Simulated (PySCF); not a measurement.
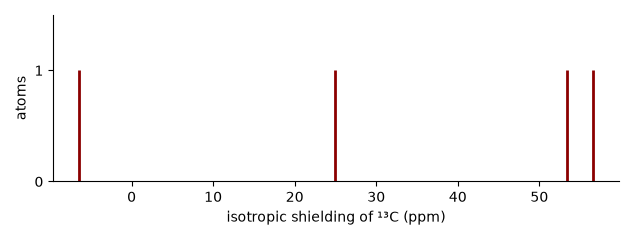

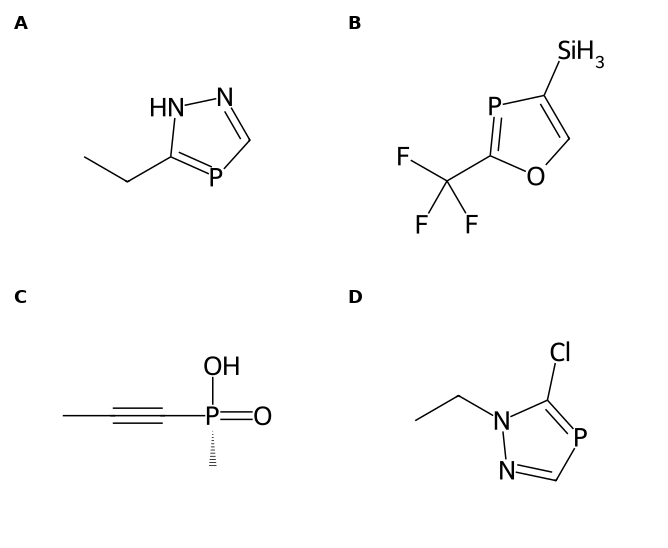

The sticks are computed shieldings of one of the molecules, for one fixed geometry (GFN2-xTB) with near-equal lines merged to their mean. Low shielding means a high chemical shift. Method: GIAO PBE0/pcSseg-1 NMR shielding, non-relativistic, gas phase (PySCF 2.14.0).

**Which molecule gives this pattern?**

B, `FC(F)(F)c1occ([SiH3])p1`. Its 4 C atoms give lines at −6.5, 24.9, 53.4, 56.6 ppm.

The geometry is semi-empirical. Around P, Si such bond lengths and angles can be off by a tenth of an ångström or more and by several degrees, and values that hang on the shape move with them.

Timing: 4 timed runs behind this (PBE0/pcSseg-1 NMR shielding; inputs of 14 atoms) took 56 s to 1.9 min of wall time each, on one thread (processor not recorded).
